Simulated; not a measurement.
# Run report: WH6ClF, geometry relaxation (part 2 of 2)

The same run, continued: WH6ClF; RHF/def2-SVP. The input holds or restrains some coordinates. It belongs to a series of runs on one base structure; here: pulled along the bonds that form and break, towards end B.

Geometry of the input (Å):
```
W  0.0000  0.0000  0.0000
H  0.0000  0.0000  2.0700
H  1.7200  0.0000  0.0000
H  0.0000  1.7200  0.0000
Cl -2.3900  0.0000  0.0000
H  0.0000  -1.7200  0.0000
H  0.0000  0.0000  -1.7200
F  -1.5327  1.3467  0.6779
H  -0.8082  0.7101  1.8790
```

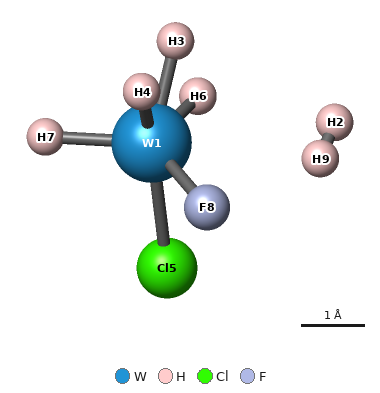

Figure 1. The geometry at step 9 of the log (ball-and-stick view, seen at a tilt; atoms are numbered from 1 in the order of the input).

**Trajectory as extended XYZ (Å, eV, eV/Å), 17 frames, from step=1 to step=17**
```
9
Properties=species:S:1:pos:R:3:forces:R:3 step=1 energy=-17090.44215
W     0.0000    0.0000    0.0000    4.2665   0.5853  -1.0933
H     0.0000    0.0000    2.0700   -2.7847   2.8690   0.0022
H     1.7200    0.0000    0.0000   -0.2763  -0.2235   0.1825
H     0.0000    1.7200    0.0000    2.3412   2.1551  -0.6184
Cl   -2.3900    0.0000    0.0000   -3.9657  -0.0170   0.2463
H     0.0000   -1.7200    0.0000   -0.2131  -1.7907   0.0197
H     0.0000    0.0000   -1.7200    0.2235  -0.1283   0.1056
F    -1.5327    1.3467    0.6779   -4.0152   0.4377  -0.8974
H    -0.8082    0.7101    1.8790    4.4238  -3.8876   2.0527
9
Properties=species:S:1:pos:R:3:forces:R:3 step=2 energy=-17092.21568
W    -0.0175    0.0516   -0.1421    3.1710  -0.5755   0.2339
H    -0.0693    0.0657    2.2373   -1.9258   1.7698  -0.7085
H     1.7157   -0.0019    0.0007   -0.5458  -0.3217   0.1162
H     0.0253    1.7461   -0.0087    2.5744   2.1011  -0.0461
Cl   -2.4365   -0.0088   -0.0035   -3.2701  -0.6624   0.2264
H    -0.0024   -1.7338   -0.0011    0.2122  -0.5633   0.5492
H     0.0023   -0.0009   -1.7312    0.0718   0.0312  -2.0662
F    -1.5465    1.3397    0.5807   -2.9453   0.4355  -0.1309
H    -0.6819    0.5992    1.9747    2.6575  -2.2148   1.8260
9
Properties=species:S:1:pos:R:3:forces:R:3 step=3 energy=-17092.98256
W    -0.0508    0.1044   -0.2955    2.6981  -1.4662   1.8202
H    -0.1277    0.0971    2.3914    1.7350  -1.6417   0.8925
H     1.6898   -0.0151    0.0027   -1.0219  -0.0620  -0.0556
H     0.1095    1.7996    0.0040    2.1596   0.7964   0.3706
Cl   -2.5117   -0.0424    0.0044   -2.6430  -1.6944  -0.0924
H     0.0158   -1.7223    0.0314    0.3236   0.8455   0.3713
H     0.0003    0.0044   -1.8350   -0.0624  -0.0568  -3.2785
F    -1.5376    1.2920    0.4641   -1.7581   1.8201   0.4266
H    -0.5985    0.5391    2.1395   -1.4310   1.4591  -0.4548
9
Properties=species:S:1:pos:R:3:forces:R:3 step=4 energy=-17093.92233
W    -0.0697    0.1147   -0.3388    0.6690  -1.2106  -1.4978
H    -0.1514    0.1139    2.5451    1.1173  -1.0713   0.8554
H     1.5942   -0.0162   -0.0045   -0.2886  -0.0363   0.3159
H     0.2905    1.8038    0.0755    1.1654  -0.8897   0.5675
Cl   -2.6119   -0.1156    0.0297   -2.3413  -3.8566  -0.7175
H     0.0581   -1.6081    0.0702    0.5471   0.7495   0.4279
H    -0.0218    0.0119   -2.0015   -0.2239   0.1231  -0.4870
F    -1.5204    1.2272    0.3718    0.2771   5.2098   1.0702
H    -0.5785    0.5251    2.1592   -0.9222   0.9820  -0.5347
9
Properties=species:S:1:pos:R:3:forces:R:3 step=5 energy=-17097.56398
W    -0.1294    0.1360   -0.3820   -4.9993   1.3820   0.8255
H    -0.1571    0.1183    2.5814    1.0000  -0.9093   0.7492
H     1.5420   -0.0186    0.0079   -0.6317  -0.1155   0.1979
H     0.4010    1.7629    0.1184    1.2567  -2.2994  -0.3673
Cl   -2.7070   -0.2844    0.0094   -0.5978  -5.6118  -1.7743
H     0.0939   -1.5463    0.0999    0.3812   1.5529   0.4300
H    -0.0400    0.0205   -2.0588    0.0529   0.3152  -0.1227
F    -1.4416    1.3436    0.3626    4.4267   4.8372   0.5864
H    -0.5727    0.5247    2.1683   -0.8888   0.8487  -0.5248
9
Properties=species:S:1:pos:R:3:forces:R:3 step=6 energy=-17099.56813
W    -0.2413    0.1702   -0.3771   -0.6617  -0.0476   0.2575
H    -0.1581    0.1214    2.5991    0.8669  -0.8191   0.6560
H     1.4839   -0.0223    0.0090   -1.5135  -0.0800  -0.0678
H     0.4889    1.7053    0.1179    1.0872  -2.2309  -0.9625
Cl   -2.7526   -0.4685   -0.0392    1.7555  -1.5457  -0.9151
H     0.1112   -1.4812    0.1215   -0.1439   1.5166   0.3139
H    -0.0434    0.0330   -2.0812   -0.2118   0.4756   0.4210
F    -1.3283    1.4740    0.3813   -0.3906   1.9800   0.6873
H    -0.5712    0.5248    2.1756   -0.7881   0.7511  -0.3902
9
Properties=species:S:1:pos:R:3:forces:R:3 step=7 energy=-17100.36822
W    -0.2428    0.1795   -0.3722   -1.4539  -0.3715   0.0187
H    -0.1874    0.0676    2.5832    0.7110  -0.6800   0.4332
H     1.4343   -0.0429    0.0381   -1.0377   0.0807   0.0081
H     0.5455    1.6612   -0.0681    1.2692  -1.3724  -0.7505
Cl   -2.6988   -0.5145   -0.0853    1.6485  -1.0938  -0.8196
H     0.1582   -1.4091    0.1901   -0.1502   1.1380   0.2213
H    -0.1174    0.1000   -2.0703   -0.0764   0.2980   0.1716
F    -1.2630    1.4939    0.4430   -0.3138   1.4208   0.8413
H    -0.6395    0.5212    2.2483   -0.5968   0.5802  -0.1241
9
Properties=species:S:1:pos:R:3:forces:R:3 step=8 energy=-17101.32923
W    -0.3110    0.1936   -0.3674   -0.9597  -0.5300   0.7503
H    -0.1696    0.0359    2.5489    0.4298  -0.4494   0.2478
H     1.3362   -0.0287    0.0690   -0.7003   0.1526  -0.0069
H     0.6231    1.5547   -0.2112    1.0821  -0.3058  -0.7939
Cl   -2.6121   -0.6186   -0.1901    0.8960  -0.4799  -0.5825
H     0.1454   -1.3267    0.2569   -0.2721   0.7365   0.0664
H    -0.1543    0.1552   -2.0463   -0.0407   0.2307  -0.1782
F    -1.2153    1.5596    0.5346   -0.1298   0.3382   0.3841
H    -0.6534    0.5318    2.3125   -0.3053   0.3071   0.1129
9
Properties=species:S:1:pos:R:3:forces:R:3 step=9 energy=-17101.83357
W    -0.3464    0.2073   -0.3495   -0.8463   0.2128   0.2746
H    -0.1651    0.0186    2.5781    0.5588  -0.5958   0.3268
H     1.2480    0.0027    0.1004    0.0907   0.0949   0.2134
H     0.7254    1.4968   -0.3654    0.5244  -0.1922  -0.8853
Cl   -2.5604   -0.7048   -0.2787    0.2316  -0.3456  -0.5461
H     0.1075   -1.2528    0.3140   -0.1194   0.1282   0.1190
H    -0.1898    0.2042   -2.0426   -0.0333   0.1255   0.1420
F    -1.1781    1.5734    0.5913    0.0438   0.1273   0.2726
H    -0.6520    0.5114    2.3593   -0.4501   0.4449   0.0830
9
Properties=species:S:1:pos:R:3:forces:R:3 step=10 energy=-17102.16840
W    -0.3904    0.2206   -0.3113    0.2866   0.8644   0.3607
H    -0.1646   -0.0011    2.5810    0.8999  -1.0136   0.4336
H     1.2151    0.0381    0.1384    0.0406   0.1483   0.1432
H     0.7608    1.4596   -0.5537   -0.0189  -0.5449  -0.6966
Cl   -2.5279   -0.7550   -0.3738   -0.2803  -0.3904  -0.5867
H     0.0737   -1.2364    0.3336   -0.0501   0.0012   0.1813
H    -0.1906    0.2311   -1.9910   -0.1789   0.0941   0.0974
F    -1.1468    1.5941    0.6677    0.0953   0.0139   0.0550
H    -0.6403    0.5058    2.4161   -0.7941   0.8269   0.0123
9
Properties=species:S:1:pos:R:3:forces:R:3 step=11 energy=-17102.47545
W    -0.4197    0.2386   -0.2669    0.7044   1.2877  -0.0402
H    -0.1436   -0.0234    2.6192    0.8723  -1.0948   0.4294
H     1.1798    0.1056    0.2315    0.0582   0.0331  -0.0249
H     0.7766    1.3844   -0.7220   -0.2966  -0.7375  -0.3185
Cl   -2.4978   -0.8083   -0.5622   -0.2171  -0.2768  -0.3560
H     0.0548   -1.2197    0.3647   -0.0599  -0.0512   0.1961
H    -0.2762    0.2395   -1.9513   -0.1525   0.0929   0.2472
F    -1.0881    1.6368    0.7344   -0.1066  -0.1558  -0.1658
H    -0.5968    0.5033    2.4594   -0.8021   0.9024   0.0327
9
Properties=species:S:1:pos:R:3:forces:R:3 step=12 energy=-17102.64553
W    -0.4141    0.2702   -0.2385    0.7581   0.7536  -0.1158
H    -0.2773   -0.0726    2.6601    0.7234  -1.1484   0.3550
H     1.2320    0.1214    0.0942   -0.0706  -0.0864  -0.0509
H     0.7652    1.2810   -0.8928   -0.2265  -0.3609  -0.0952
Cl   -2.4432   -0.9038   -0.6161    0.1361   0.0477  -0.1578
H     0.0893   -1.1579    0.4356   -0.0923  -0.0648   0.0851
H    -0.3426    0.3220   -1.9144   -0.2479  -0.0733   0.1259
F    -0.9381    1.6876    0.8112   -0.3184   0.0265  -0.2666
H    -0.6821    0.5089    2.5677   -0.6618   0.9061   0.1201
9
Properties=species:S:1:pos:R:3:forces:R:3 step=13 energy=-17102.71669 accepted=F
W    -0.3509    0.3357   -0.1977   -0.2374   0.4527  -0.9321
H    -0.4263   -0.1867    2.6953   -0.1535   0.6377   0.0938
H     1.3014    0.1167    0.0609   -0.1665  -0.1854   0.0910
H     0.8039    1.2377   -1.0395   -0.2956  -0.3455   0.1216
Cl   -2.3144   -0.9192   -0.7180    0.1500  -0.0252   0.3135
H     0.0676   -1.1044    0.5148    0.1318   0.0542  -0.0764
H    -0.5295    0.2999   -1.8795    0.3494   0.3600   0.5623
F    -0.9497    1.7280    0.8578    0.0268  -0.1046  -0.5498
H    -0.6131    0.5491    2.6129    0.1951  -0.8439   0.3761
9
Properties=species:S:1:pos:R:3:forces:R:3 step=14 energy=-17102.72664
W    -0.3858    0.2996   -0.2286    0.1433   0.5509   0.0700
H    -0.2947   -0.0913    2.6677    0.7048  -1.2346   0.3621
H     1.2500    0.1185    0.1181   -0.0413  -0.1248   0.0472
H     0.8032    1.2208   -0.9568   -0.0606  -0.1275  -0.1439
Cl   -2.3906   -0.9071   -0.6440    0.1174  -0.0211  -0.0817
H     0.0715   -1.1401    0.4563   -0.0163  -0.0316  -0.0314
H    -0.4177    0.3567   -1.8985   -0.1167  -0.0057   0.1085
F    -0.9851    1.6875    0.8216   -0.0903  -0.0143  -0.4403
H    -0.6618    0.5121    2.5710   -0.6403   1.0087   0.1094
9
Properties=species:S:1:pos:R:3:forces:R:3 step=15 energy=-17102.77403
W    -0.3660    0.3317   -0.2171    0.0550   0.3561  -0.0258
H    -0.3152   -0.1003    2.6774    0.6322  -1.2142   0.3460
H     1.2467    0.0652    0.1757   -0.0516   0.0555  -0.0418
H     0.8088    1.1792   -1.0476    0.0489  -0.1144  -0.0173
Cl   -2.3298   -0.9331   -0.6685    0.0745  -0.0489   0.0034
H     0.0798   -1.1192    0.4499   -0.1076  -0.0305  -0.0423
H    -0.4828    0.4093   -1.8778   -0.0628   0.0369   0.1469
F    -0.9969    1.7041    0.8360   -0.0201  -0.0309  -0.4788
H    -0.6554    0.5198    2.5788   -0.5684   0.9903   0.1097
9
Properties=species:S:1:pos:R:3:forces:R:3 step=16 energy=-17102.78796
W    -0.3400    0.3744   -0.2025   -0.3147  -0.0019  -0.2992
H    -0.3444   -0.1120    2.6853    0.4928  -1.1673   0.3237
H     1.2531    0.0716    0.2307   -0.0938   0.0417   0.0174
H     0.8782    1.0815   -1.1260   -0.1542  -0.1338   0.1281
Cl   -2.2309   -1.0012   -0.6799    0.0025   0.0666   0.0236
H     0.0128   -1.1243    0.4178    0.1735   0.2080   0.0051
H    -0.5881    0.5043   -1.8415    0.1427   0.0990   0.1690
F    -1.0291    1.7235    0.8470    0.1785  -0.0608  -0.4827
H    -0.6225    0.5390    2.5760   -0.4272   0.9486   0.1149
9
Properties=species:S:1:pos:R:3:forces:R:3 step=17 energy=-17102.79600
W    -0.3333    0.3775   -0.2166   -0.0314   0.1721  -0.0628
H    -0.4665   -0.1703    2.6571    0.4772  -1.4308   0.3173
H     1.2539    0.2081    0.2749    0.0191  -0.0683  -0.0352
H     0.8950    0.9559   -1.2073   -0.1004  -0.0053   0.1058
Cl   -2.2473   -0.9948   -0.5542    0.0069  -0.0207   0.0438
H     0.1354   -1.1068    0.3582    0.0005   0.0461   0.0237
H    -0.6365    0.5370   -1.8355    0.0466   0.0618  -0.0129
F    -0.9121    1.7534    0.8588    0.0184   0.0688  -0.4804
H    -0.6996    0.4966    2.5715   -0.4370   1.1763   0.1006
```

**Results in brief**

```tsv
quantity	value
outcome	converged under the restraints of the input
total energy	−17102.7960 eV
mean-field energy	−17102.7960 eV
largest force (length of the vector) at the end, held atoms and coordinates included	1.541 eV/Å
wall time	55 s
peak memory	0.22 GiB
```

Hardware used: one thread of AMD EPYC 7R43 (Zen 3). The host was shared, and the program was a development build.
